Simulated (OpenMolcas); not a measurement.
Energy and gradient calculation of AlO

System: AlO (oxoaluminum), multiplicity 2.
Method: CASSCF/ANO-S-VTZP (OpenMolcas 26.06).

The geometry comes from this level: PBE0-D4/def2-TZVP.

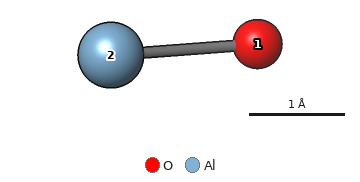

*The structure as given in the input (ball-and-stick view, seen at a tilt; atoms are numbered from 1 in the order of the input). Sticks mark near contacts.*

### Input file
```
>>> EXPORT MOLCAS_PRINT=2

&GATEWAY
 Coord
 2
 angstrom
 O        0.000000       0.000000      -0.024920
 Al       0.000000       0.000000       1.594970
 Basis=ANO-S-VTZP
 Group=NoSym
 RICD

&SEWARD

&RASSCF
 FileOrb=$CurrDir/step2.RasOrb
 Spin=2
 Nactel=9 0 0
 Inactive=6
 Ras2=8
 OrbListing=Nothing
 OrbAppear=Compact

&ALASKA
```

Hardware: 1 thread of Arm Neoverse V2, 24 GiB of memory available, shared host.

Run as:
```bash
export MOLCAS_MEM=1860
pymolcas step13.input > step13.log
```

### Log
```
--- Start Module: gateway ---

                                              &GATEWAY

                       available to each process: 1.9 GB of memory, 1 thread

++    Symmetry information:
      ---------------------

                    Character Table for C1

                             E
                    a        1  x, y, xy, Rz, z, xz, Ry, yz, Rx, I
--

++    Basis set information:
      ----------------------

      Basis set label: O.ANO-S...4S3P2D.

      Electronic valence basis set:
      ------------------
      Associated Effective Charge   8.000000 au
      Associated Actual Charge      8.000000 au
      Nuclear Model: Point charge

      Shell  nPrim  nBasis  Cartesian Spherical Contaminant
         s      10       4        X
         p       6       3        X
         d       3       2                 X

      Basis set label: AL.ANO-S...5S4P2D.

      Electronic valence basis set:
      ------------------
      Associated Effective Charge  13.000000 au
      Associated Actual Charge     13.000000 au
      Nuclear Model: Point charge

      Shell  nPrim  nBasis  Cartesian Spherical Contaminant
         s      13       5        X
         p      10       4        X
         d       4       2                 X
--

++    Molecular structure info:
      -------------------------

                    ************************************************
                    **** Cartesian Coordinates / bohr, angstrom ****
                    ************************************************

     Center  Label                x              y              z                     x              y              z
        1      O1               0.000000       0.000000      -0.047092              0.000000       0.000000      -0.024920
        2      AL2              0.000000       0.000000       3.014056              0.000000       0.000000       1.594970
--

            Nuclear Potential Energy             33.97417720 au

--- Stop Module: gateway /rc=_RC_ALL_IS_WELL_ ---

--- Start Module: seward ---

                                              &SEWARD

                       available to each process: 1.9 GB of memory, 1 thread

               SEWARD will generate:
                  Multipole Moment integrals up to order  2
                  Kinetic Energy integrals
                  Nuclear Attraction integrals (point charge)
                  One-Electron Hamiltonian integrals
                  Velocity integrals
                  Orbital angular momentum around (  0.0000   0.0000   1.8748 )
                  Velocity quadrupole around (  0.0000   0.0000   1.8748 )
                  RI decomposed two-electron repulsion integrals stored Cholesky style
                   - acCD auxiliary basis
                   - CD Threshold:   1.00E-04

                   Integrals are discarded if absolute value <: 1.00E-14
                   Integral cutoff threshold is set to       <: 1.00E-16

            Nuclear Potential Energy             33.97417720 au

      Basis set specifications :
      Symmetry species         a
      Basis functions           50

--- Stop Module: seward /rc=_RC_ALL_IS_WELL_ ---

--- Start Module: rasscf ---

                                              &RASSCF

                       available to each process: 1.9 GB of memory, 1 thread

      Header of the ONEINT file:
      --------------------------

      OrdInt status: non-squared

      Cartesian coordinates in angstrom:
      -----------------------------------------------------
      No.  Label        X            Y            Z
      -----------------------------------------------------
       1   O1         0.00000000   0.00000000  -0.02492000
       2   AL2        0.00000000   0.00000000   1.59497000
      -----------------------------------------------------
      Nuclear repulsion energy =   33.97417720

++    Wave function specifications:
      -----------------------------

      Number of closed shell electrons          12
      Number of electrons in active shells       9
      Max number of holes in RAS1 space          0
      Max nr of electrons in RAS3 space          0
      Number of inactive orbitals                6
      Number of active orbitals                  8
      Number of secondary orbitals              36
      Spin quantum number                      0.5
      State symmetry                             1
--

++    Orbital specifications:
      -----------------------

      Symmetry species                           1
                                                 a
      Frozen orbitals                            0
      Inactive orbitals                          6
      Active orbitals                            8
      RAS1 orbitals                              0
      RAS2 orbitals                              8
      RAS3 orbitals                              0
      Secondary orbitals                        36
      Deleted orbitals                           0
      Number of basis functions                 50
--

++    CI expansion specifications:
      ----------------------------

      Number of CSFs                          2352
      Number of determinants                  3920
      Number of root(s) required                 1
      Root chosen for geometry opt.              1
      CI root used                               1

      highest root included in the CI            1
      max. size of the explicit Hamiltonian    200
--

++    Optimization specifications:
      ----------------------------

      RASSCF algorithm: LK RI/DF
      Maximum number of macro iterations       200
      Maximum number of SX iterations          100
      Threshold for RASSCF energy            1.000E-08
      Threshold for max MO rotation          1.000E-01
      Threshold for max BLB element          1.000E-04
      Level shift parameter                  5.000E-01
      Make Quasi-Newton update
--

      The MO-coefficients are taken from the file:
      step2.RasOrb
      Title: RASSCF average (pseudo-natural) orbitals

      Total molecular charge    0.00

      ************************************************************************************************************************
      *                                            Wave function control section                                             *
      ************************************************************************************************************************

                                         RASSCF iterations: Energy and convergence statistics
                                         ----------------------------------------------------

          iter iter root      energy       change     param      element    value   shift minimum  type update hh:mm:ss
 Nr of preliminary CI iterations:   5
        1   1    5    1  -316.88183766    0.00E+00  -3.44E-04    2  11 1  5.97E-04*  0.23   0.00    SX    NO    0:00:00
        2   1    5    1  -316.88183788   -2.22E-07*  9.55E-05   10  30 1 -5.93E-05   0.23   0.00    SX    NO    0:00:00
        3   1    5    1  -316.88183791   -2.23E-08*  2.78E-05   10  18 1 -2.73E-05   0.23   0.00    SX    NO    0:00:00
        4   7    5    1  -316.88184223   -4.32E-06* -2.46E-04    2  11 1 -4.69E-04*  0.23   0.00    SX    NO    0:00:00
        5   3    5    1  -316.88184234   -1.14E-07* -1.91E-04    2  11 1 -6.61E-05   0.23   1.78    LS   YES    0:00:00
        6   4    5    1  -316.88184237   -2.87E-08* -3.98E-05    2  11 1  2.39E-04*  0.23   1.04    QN   YES    0:00:00
        7   1    4    1  -316.88184238   -1.11E-08* -2.50E-05    2  11 1  5.23E-05   0.23   1.21    QN   YES    0:00:00
        8   2    4    1  -316.88184239   -2.13E-09  -1.99E-05    2  11 1 -2.43E-05   0.23   0.99    QN   YES    0:00:00
      Convergence after  8 iterations
        9   1    4    1  -316.88184239   -3.94E-10  -1.99E-05    2  11 1 -2.30E-05   0.23   0.99    QN   YES    0:00:00

      ************************************************************************************************************************
                                                      Wave function printout:
                       occupation of active orbitals, and spin coupling of open shells (u,d: Spin up or down)
      ************************************************************************************************************************

      Note: transformation to natural orbitals
      has been made, which may change the order of the CSFs.

      printout of CI-coefficients larger than  0.05 for root  1
      energy=    -316.881842
      conf/sym  11111111     Coeff  Weight
             1  2222u000   0.96482 0.93087
            86  2220u002   0.05277 0.00278
            91  22ud20u0  -0.05368 0.00288
           104  22udu0ud   0.05667 0.00321
           109  2u2d2u00   0.05368 0.00288
           123  2u2duu0d  -0.05667 0.00321
           155  2202u020   0.09102 0.00828
           174  2ud2uud0  -0.07069 0.00500
           210  2022u200   0.09102 0.00828
           346  2uu2udd0  -0.06296 0.00396

      Natural orbitals and occupation numbers for root  1
      sym 1:   1.996610   1.952796   1.952796   1.959889   1.010803   0.047964   0.047964   0.031180

      ************************************************************************************************************************
      *                                                    Final results                                                     *
      ************************************************************************************************************************

++    Final optimization conditions:
      ------------------------------

      Average CI energy                            -316.88184239
      RASSCF energy for state  1                   -316.88184239
      Super-CI energy                                -0.00000000
      RASSCF energy change                            0.00000000
      Max change in MO coefficients              -3.818E-05
      Max non-diagonal density matrix element    -1.986E-05
      Maximum BLB matrix element                 -2.297E-05
      (orbital pair   2,  11 in symmetry   1)
      Norm of electronic gradient            2.906E-05
--

      Final state energy(ies):
      ------------------------

::    RASSCF root number  1 Total energy:   -316.88184239
      Von Neumann Entropy (Root   1) =  0.94767

      Mulliken population analysis for root number:  1
      -----------------------------------------------

++    Molecular charges:
      ------------------

      Mulliken charges per centre
      ---------------------------

                O1      AL2
      Total    8.7277 12.2723

      N-E     -0.7277  0.7277

      Total electronic charge=   21.000000

      Total            charge=   -0.000000
--

      Expectation values of various properties for root number:  1
      -----------------------------------------------------------

++    Molecular properties:
      ---------------------

      Charge (e):
                      =   -0.0000
      Dipole Moment (debye):
      Origin of the operator (angstrom)=    0.0000    0.0000    0.9921
                   X= -1.6597E-09               Y= -2.6904E-09               Z=  4.8331E+00           Total=  4.8331E+00
      Quadrupole Moment (debye*angstrom):
      Origin of the operator (angstrom)=    0.0000    0.0000    0.9921
                  XX= -1.6049E+01              XY= -1.4082E-13              XZ= -1.3451E-08              YY= -1.6049E+01
                  YZ= -2.1714E-08              ZZ= -1.9510E+01
      In traceless form (debye*angstrom)
                  XX=  1.7305E+00              XY= -2.1123E-13              XZ= -2.0177E-08              YY=  1.7305E+00
                  YZ= -3.2571E-08              ZZ= -3.4609E+00
--

      Mulliken spin population analysis for root number:  1
      ---------------------------------------------------

++    Molecular charges:
      ------------------

      Mulliken spin population per centre
      ---------------------------

                O1      AL2
      Total    0.1957  0.8043

      Total electronic spin=    1.000000
--

      LoProp population analysis for root number:  1
      -----------------------------------------------

++    LoProp analysis:
      ----------------

++    Static properties:
      ------------------

      LoProp Charges per center

                   O1       AL2
      Nuclear      8.0000  13.0000
      Electronic  -8.7695 -12.2305

      Total       -0.7695   0.7695
--

      Natural Bond Order analysis for root number:  1

++    Natural Bond Order analysis
      ---------------------------
      Based on LoProp computed density
      -------------------------------------------------------------------------------------
      Atom A       Atom B       Bond Order
      -------------------------------------------------------------------------------------
      NBO located      1.000 non-bonded electrons on atom O1
      NBO located      0.938 non-bonded electrons on atom O1
      NBO located      0.938 non-bonded electrons on atom O1
      NBO located      0.997 non-bonded electrons on atom AL2
      NBO located      1.000 non-bonded electrons on atom AL2
      NBO located      1.000 non-bonded electrons on atom AL2
      NBO located      0.999 non-bonded electrons on atom AL2
      NBO located      0.999 non-bonded electrons on atom AL2
      The remaining    3.097 electrons are to be considered as diffuse
--

--

      Average orbitals are written to the RASORB file
      Natural orbitals for root   1 are written to the RASORB.1 file
      Spin density orbitals for root   1 are written to the SPDORB.1 file

--- Stop Module: rasscf /rc=_RC_ALL_IS_WELL_ ---
--- Module rasscf spent 1 second ---

--- Start Module: alaska ---

                                              &ALASKA

                       available to each process: 1.9 GB of memory, 1 thread

                     Threshold for contributions to the gradient: 1.000E-07

                    ********************************************
                    * Symmetry Adapted Cartesian Displacements *
                    ********************************************

           Irreducible representation : a
           Basis function(s) of irrep: x, y, xy, Rz, z, xz, Ry, yz, Rx, I

 Basis Label        Type   Center Phase
   1   O1           x         1     1
   2   O1           y         1     1
   3   O1           z         1     1
   4   AL2          x         2     1
   5   AL2          y         2     1
   6   AL2          z         2     1

                     No automatic utilization of translational and rotational invariance of the energy is employed.

 RI-ERI gradients!

 **************************************************
 *              Molecular gradients               *
 **************************************************

  Irreducible representation: a
 ------------------------------------------------------------------------------------------
                              X                       Y                       Z
 ------------------------------------------------------------------------------------------
  O1                1.87011448603462E-10    3.02331219008099E-10    1.12884112252303E-02
  AL2              -1.87011448603465E-10   -3.02331219008097E-10   -1.12884112252196E-02
 ------------------------------------------------------------------------------------------

--- Stop Module: alaska /rc=_RC_ALL_IS_WELL_ ---

.##################.
.# Happy landing! #.
.##################.

    Timing: Wall=2.67 User=2.26 System=0.32
```

### Key numbers

- outcome: converged
- total energy: −316.881842 hartree
- CASSCF energy: −316.881842 hartree
- basis functions: 50
- largest force: 0.580 eV/Å
- wall time: 2.9 s
- peak memory: 0.086 GiB
